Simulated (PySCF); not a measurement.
C₄H₄AlClO₃, SMILES O=CC1=C(Cl)[O][AlH2-][O+]=C1, singlet, geometry in Å:

```xyz
13

O      2.4338     2.0011    -0.1173
C      2.1648     0.8495     0.1007
C      0.8033     0.3020     0.0374
C      0.4721    -1.0402     0.2986
Cl     1.7252    -2.1560     0.7066
O     -0.6845    -1.5022     0.2562
Al    -2.3182    -0.7489    -0.1400
O     -1.4580     0.8399    -0.3935
C     -0.2465     1.1670    -0.3043
H      2.9399     0.1142     0.3702
H     -2.7493    -1.3309    -1.4927
H     -3.1180    -0.7048     1.1692
H      0.0310     2.2098    -0.5089
```

Vertical TDDFT excitations, ωB97X-D/def2-SVPD in PySCF, at a GFN2-xTB geometry (no frequency check), gas phase.

**Predict the low-lying singlet excitations and the spectrum.**

The lowest singlet lies at 4.18 eV (297 nm, f = 0.000); the brightest of the first 8 is S6 at 5.82 eV (213 nm), f = 0.311, mainly HOMO → LUMO+1 (75 %). No singlet lies below 3.1 eV (beyond 400 nm), so at this level no vertical transition falls in the visible.


```
state  E (eV)  λ (nm)      f          main character
   S1    4.18     297  0.000  HOMO−1 → LUMO+1 (83 %)
   S2    4.41     281  0.074      HOMO → LUMO (98 %)
   S3    4.49     276  0.000    HOMO−1 → LUMO (72 %)
   S4    4.95     251  0.001    HOMO−3 → LUMO (82 %)
   S5    5.57     223  0.139    HOMO−2 → LUMO (97 %)
   S6    5.82     213  0.311    HOMO → LUMO+1 (75 %)
   S7    6.04     205  0.000    HOMO−4 → LUMO (57 %)
   S8    6.63     187  0.000  HOMO−3 → LUMO+1 (34 %)
```

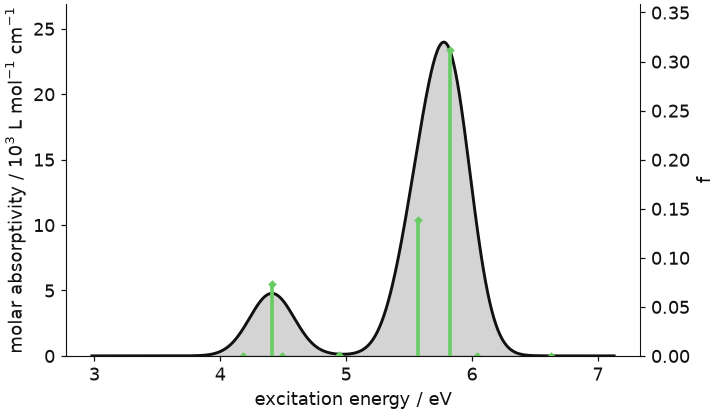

Only the first 8 singlet excitations are included; each is broadened by a Gaussian of 1/e half-width 0.25 eV. Sticks give oscillator strengths (right axis).

Note: the tight-binding geometry is rougher than a DFT one and adds to the error; one conformer of a flexible molecule; core orbitals are frozen in the response.

Timing: the TDDFT wB97X-D/def2-SVPD run behind this (13 atoms in its input) took 1.7 min on one thread of Arm Neoverse N1, with a peak memory of 1 GiB. The host was shared, so the time is rough.
